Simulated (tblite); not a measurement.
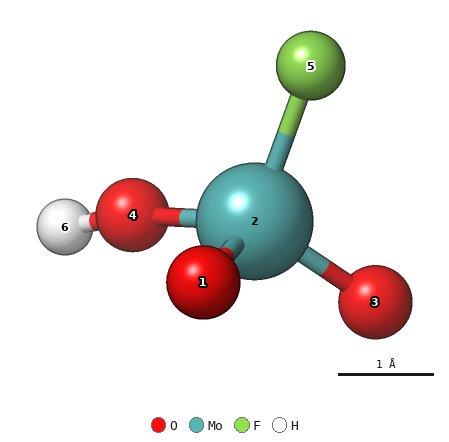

Fig. 1: The structure (ball-and-stick view, seen at a tilt; atoms are numbered from 1 in the order of the input). Sticks mark near contacts. Bond lengths as drawn: F–Mo 1.78 Å, H–O 0.96 Å and Mo–O 1.64 to 1.74 Å.

## MoHO$_{3}$F: energy and gradient calculation

The run: energy and gradient calculation of MoHO$_{3}$F, multiplicity 3. Method and program: GFN1-xTB, U-SCC (tblite 0.8.0).

The geometry is that of the parent species in another charge or spin state. The geometry comes from this level: GFN2-xTB.

## The input (xtb_job.py)
```python
"""GFN1-xTB energy and gradient"""
import json
import numpy as np
from tblite.interface import Calculator

symbols = ["O", "Mo", "O", "O", "F", "H"]
numbers = np.array([8, 42, 8, 8, 9, 1])
positions = np.array([  # bohr
    [1.496739, -1.998858, 2.432342],
    [0.511152, -0.643319, -0.168904],
    [-0.862017, -2.697433, -2.032533],
    [-1.533758, 1.842710, 0.524399],
    [3.233491, 0.494201, -1.785980],
    [-2.845587, 3.002680, 1.030676],
])

calc = Calculator("GFN1-xTB", numbers, positions, charge=0, uhf=2)
calc.set("accuracy", 0.1)
calc.add("spin-polarization", 1.0)
result = calc.singlepoint()

print(f"Total energy: {result.get('energy'):.8f} Eh")
eps = np.atleast_2d(result.get("orbital-energies")) * 27.211386
occ = np.atleast_2d(result.get("orbital-occupations"))
filled = occ.sum(axis=0) if eps.shape[0] == 1 else occ[0]
homo = np.nonzero(filled > 0.5)[0].max()
print(f"HOMO {eps[0, homo]:.4f} eV")
if homo + 1 < eps.shape[1]:
    print(f"LUMO {eps[0, homo + 1]:.4f} eV, gap {eps[0, homo + 1] - eps[0, homo]:.4f} eV")
mu = result.get("dipole") * 2.541746
print(f"Dipole moment: {np.linalg.norm(mu):.4f} D, components " + " ".join(f"{c:.4f}" for c in mu))
q = result.get("charges")
g = result.get("gradient")
print("atom     charge      dE/dx        dE/dy        dE/dz   (Eh/bohr)")
for i, s in enumerate(symbols):
    print(f"{s:<2}{i + 1:<3} {q[i]:9.4f} {g[i, 0]:12.7f} {g[i, 1]:12.7f} {g[i, 2]:12.7f}")
print(f"gradient norm {np.linalg.norm(g):.6f} Eh/bohr")
out = {k: np.asarray(result.get(k)).tolist() for k in ("energy", "gradient", "charges", "dipole", "orbital-energies", "orbital-occupations")}
out.update(symbols=symbols, positions=(positions * 0.529177210903).tolist())
json.dump(out, open("results.json", "w"))
```

Command:
```bash
python xtb_job.py
```

## The program's output
```
------------------------------------------------------------
  cycle        total energy    energy error   density error
------------------------------------------------------------
      1     -20.95525552860  -2.1074094E+01   9.0825256E-01
      2     -21.67443571559  -7.1918019E-01   3.8028828E-01
      3     -21.70567935126  -3.1243636E-02   2.4859886E-01
      4     -21.75708159739  -5.1402246E-02   1.5740000E-01
      5     -21.74451206840   1.2569529E-02   1.3365389E-01
      6     -21.78764156257  -4.3129494E-02   8.5576026E-02
      7     -21.79800549285  -1.0363930E-02   4.6269956E-02
      8     -21.79854174560  -5.3625275E-04   3.3637886E-02
      9     -21.79903744065  -4.9569505E-04   3.0599873E-02
     10     -21.79983906178  -8.0162113E-04   2.4575708E-02
     11     -21.80029967501  -4.6061323E-04   1.9196406E-02
     12     -21.80038095940  -8.1284385E-05   1.7400063E-02
     13     -21.80080782715  -4.2686775E-04   9.8802359E-03
     14     -21.80083762623  -2.9799082E-05   8.9812738E-03
     15     -21.80098795558  -1.5032934E-04   2.0446173E-03
     16     -21.80099585293  -7.8973591E-06   1.7015282E-04
     17     -21.80099589008  -3.7144527E-08   7.1639742E-05
     18     -21.80099590050  -1.0420504E-08   3.7560253E-05
     19     -21.80099589902   1.4836203E-09   4.4603421E-05
     20     -21.80099590284  -3.8255443E-09   5.3099904E-06
     21     -21.80099590290  -5.4956928E-11   8.8492134E-07
------------------------------------------------------------

 total:                                   0.011 sec
Total energy: -21.80099590 Eh
HOMO -7.4532 eV
LUMO -7.0482 eV, gap 0.4050 eV
Dipole moment: 4.6045 D, components -2.8112 3.5271 0.9264
atom     charge      dE/dx        dE/dy        dE/dz   (Eh/bohr)
O 1     -0.5714   -0.0315318    0.0165394   -0.0721728
Mo2      1.9063   -0.0207247    0.0119811    0.0094872
O 3     -0.5714    0.0381317    0.0369796    0.0599216
O 4     -0.7168    0.0454373   -0.0568005   -0.0151125
F 5     -0.4460   -0.0247763   -0.0140673    0.0153245
H 6      0.3995   -0.0065361    0.0053676    0.0025520
gradient norm 0.142112 Eh/bohr
```

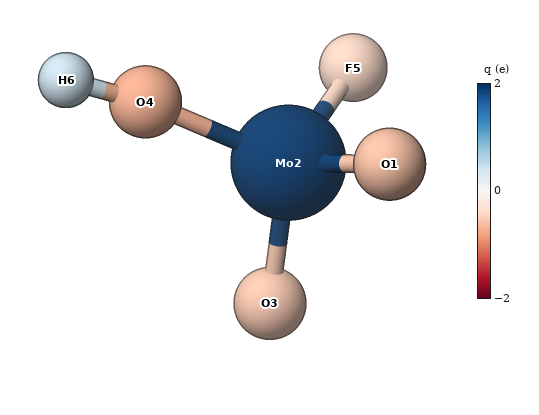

Fig. 2: Mulliken charges, as the colour of each atom (ball-and-stick view, seen at a tilt; atoms are numbered from 1 in the order of the input). By element: O −0.72 to −0.57, Mo +1.91, F −0.45 and H +0.40 e.

## Results in brief

- outcome: converged
- total energy: −21.800996 hartree
- basis functions: 27
- largest force: 4.138 eV/Å
- dipole moment: 4.60 D
- hardware: 1 thread of Intel Xeon @ 2.50GHz (Skylake/Cascade Lake), 189 GiB of memory available, shared host
- peak memory: 0.067 GiB

The tblite run behind this (6 atoms in its input) took 0.25 s (wall time) on one thread of Intel Xeon at 2.5 GHz (Skylake/Cascade Lake). The machine was shared, so the time is rough.
